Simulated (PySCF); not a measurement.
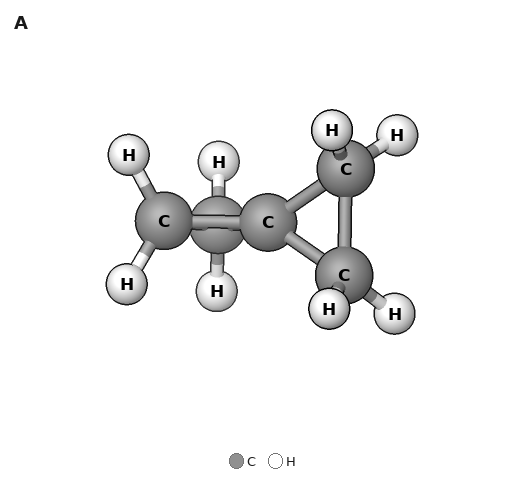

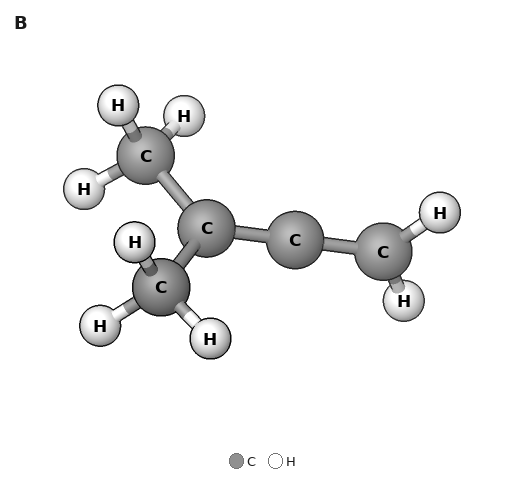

2 stationary structures of one formula. Geometries: PBE0-D3(BJ)/def2-SVP. Electronic energies: PBE0-D3(BJ)/def2-SVP (PySCF 2.14.0), without zero-point energy. No frequency run is at hand to confirm each as a minimum.

**How are they related?**

They are constitutional isomers of C5H8: A `C1CC12CC2`, B `C=C=C(C)C`.

**Which is lowest in energy, and by how much?**

B is lowest; A lies 10.4 kJ/mol above it.

Run times: of two timed runs behind this (PBE0-D3(BJ)/def2-SVP geometry optimisation), the shorter needed 12 s of wall time and the longer 15 s, on one thread of Arm Neoverse V1 or Arm Neoverse V2. Shared hosts.
